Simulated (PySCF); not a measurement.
**Frequency calculation of CoO$_{2}$OH**

The run: frequency calculation of CoO$_{2}$OH, multiplicity 3. Method and program: UKS-based PBE0, Co def2-TZVP, O def2-TZVP, H def2-TZVP; non-relativistic Hamiltonian; density fitting (PySCF 2.14.0).

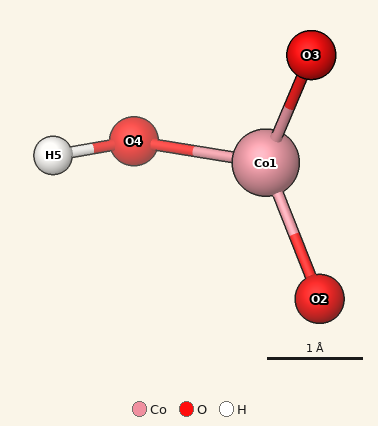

The input geometry (ball-and-stick view, seen at a tilt; atoms are numbered from 1 in the order of the input). Sticks mark near contacts. Bond lengths as drawn: Co–O 1.56 to 1.71 Å and H–O 0.96 Å.

Key numbers:

| quantity | value |
| --- | --- |
| outcome | converged |
| total energy | −1608.563510 hartree |
| ⟨S²⟩ | 2.032 |
| zero-point energy | 0.018918 hartree |
| dipole moment | 1.96 D |
| wavenumbers, lowest and highest | 178 and 3848 cm⁻¹ |
| hardware | 4 threads of Arm Neoverse V2, 24 GiB of memory available, shared host |
| wall time | 2.9 min (CPU time 9.4 min) |
| peak memory | 1.8 GiB |

The input:
```python
from pyscf import gto, scf, dft
mol = gto.M(atom='''
Co     0.037742    -0.067788     0.008422
O      0.244196    -0.028560     1.554494
O      1.274482     0.241184    -0.891304
O     -1.535334    -0.018822    -0.648831
H     -1.944340     0.850707    -0.725224''',
    basis={'Co': 'def2-TZVP', 'O': 'def2-TZVP', 'H': 'def2-TZVP'},
    charge=0, spin=2)
mf = dft.UKS(mol, xc='PBE0')
mf.grids.atom_grid = (75, 302)
aux = {'Co': 'def2-universal-JKFIT', 'O': 'def2-universal-JKFIT', 'H': 'def2-universal-JKFIT'}
mf = mf.density_fit(auxbasis=aux)
mf.conv_tol = 1e-09
mf.diis_space = 10
mf.max_cycle = 60
mf.verbose = 4
mf.kernel()
```

The script is an equivalent of the set-up of the self-consistent field. The run itself was carried out by a driver, which started from the orbitals of the step before it where there was one and computed the further properties.

Launched with:
```bash
OMP_NUM_THREADS=4 python axn.py task.json out
```

What the program printed:
```
init E= -1608.56350952976
  alpha nocc = 27  HOMO = -0.344766659656792  LUMO = -0.141974894278192
  beta  nocc = 25  HOMO = -0.346294730946339  LUMO = -0.170436949052691
  HOMO = -0.344766659657  LUMO = -0.170436949053  gap/eV = 4.74375
cycle= 1 E= -1608.56350952968  delta_E= 7.64e-11  |g|= 1.95e-05  |ddm|= 6.09e-06
  alpha nocc = 27  HOMO = -0.344767973450376  LUMO = -0.141979955839547
  beta  nocc = 25  HOMO = -0.346293828748515  LUMO = -0.170442463449059
  HOMO = -0.34476797345  LUMO = -0.170442463449  gap/eV = 4.74364
cycle= 2 E= -1608.5635095263  delta_E= 3.38e-09  |g|= 0.000128  |ddm|= 3.71e-05
  alpha nocc = 27  HOMO = -0.344766823026252  LUMO = -0.141975605793735
  beta  nocc = 25  HOMO = -0.346294583517076  LUMO = -0.170437658458011
  HOMO = -0.344766823026  LUMO = -0.170437658458  gap/eV = 4.74374
cycle= 3 E= -1608.56350952976  delta_E= -3.46e-09  |g|= 9.31e-07  |ddm|= 3.2e-05
  alpha nocc = 27  HOMO = -0.344766878665086  LUMO = -0.141975624150562
  beta  nocc = 25  HOMO = -0.346294578993659  LUMO = -0.170437676188051
  HOMO = -0.344766878665  LUMO = -0.170437676188  gap/eV = 4.74374
cycle= 4 E= -1608.56350952976  delta_E= 2.5e-12  |g|= 4.83e-07  |ddm|= 6.65e-07
  alpha nocc = 27  HOMO = -0.344766854713135  LUMO = -0.141975607136875
  beta  nocc = 25  HOMO = -0.346294540787601  LUMO = -0.170437615895443
  HOMO = -0.344766854713  LUMO = -0.170437615895  gap/eV = 4.74374
Extra cycle  E= -1608.56350952976  delta_E= -5e-12  |g|= 8.03e-07  |ddm|= 1.55e-06
converged SCF energy = -1608.56350952976  <S^2> = 2.0316139  2S+1 = 3.0210024
```

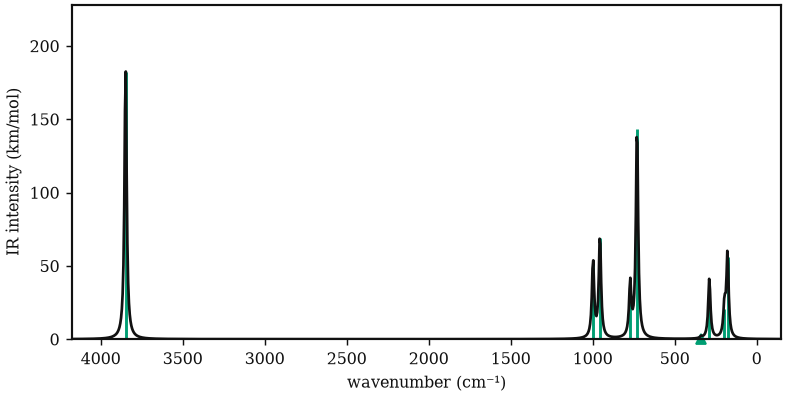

Harmonic infrared spectrum, unscaled: sticks (degenerate modes added up, dark ones marked on the axis) with a Lorentzian envelope of 16 cm⁻¹ full width, scaled to the tallest stick. 9 modes from 178 to 3848 cm⁻¹, none imaginary. The strongest line is at 3848 cm⁻¹ (183 km/mol). All modes, in cm⁻¹ (km/mol): 178 (56), 196 (21), 289 (40), 338 (1.1), 730 (143), 771 (36), 956 (69), 998 (52), 3848 (183).

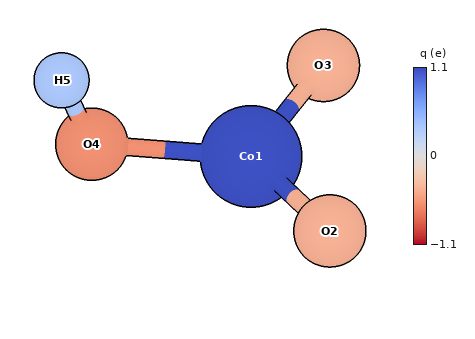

Mulliken charges, as the colour of each atom (ball-and-stick view, seen at a tilt; atoms are numbered from 1 in the order of the input). By element: Co +1.07, O −0.60 to −0.41 and H +0.35 e.
